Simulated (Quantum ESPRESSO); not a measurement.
# Voltage at the next charge: honeycomb SiGe, 2 layers, AB stacking against an electrode

Method. Quantum ESPRESSO 7.5, PBE, GBRV ultrasoft; ESM with bc3, a metal electrode 5.17 Å above the top atoms; cell area 13.192 Å²; ions fixed. V is the potential energy of an electron at the electrode over the slab's Fermi level, divided by e, so that it equals the work function at zero charge; positive charge removes electrons.

```tsv
charge (e a cell)	V (V)
0	4.651
0.0203	5.761
0.0405	6.872
```

One more run was made and is withheld. What is V at a charge of 0.0811 e, and what capacitance do the rows imply?

**Worked estimate.** The last two rows give dV/dq = (6.872 − 5.761)/(0.0405 − 0.0203) = 55.0 V/e, so C = 1602/(13.192 × 55.0) = 2.21 µF/cm², an effective gap of 8.854/2.21 = 4.01 Å. At constant C, V = 6.872 + 55.0 × 0.0406 = 9.10 V.

**The withheld run.** V = 9.108 V; the estimate misses by 0.00 V, 0.1 % of the step. Over the three intervals C goes 2.22, 2.21 and 2.21 µF/cm².

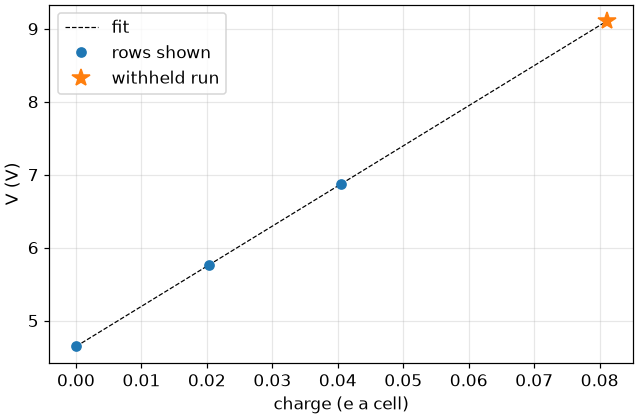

The rows shown, the fit and the withheld run.

Caveats: Vacuum fills the gap; a dielectric or electrolyte would change C. The slab is thin.

Wall times in the study that this comes from, which may hold more runs than are used here (Quantum ESPRESSO's pw.x, SCF, PBE, SiGe, 4 atoms, k-mesh 24×24×1, cutoff 40 Ry): 4 runs, 2.7 to 3.3 min each, on 4 MPI ranks of Arm Neoverse V1, shared host.

[Logs are printed without paths, hosts, clocks, repeated set-up lines and the standing remarks that a program may print on its own settings, such as how far it seeks lower states.]
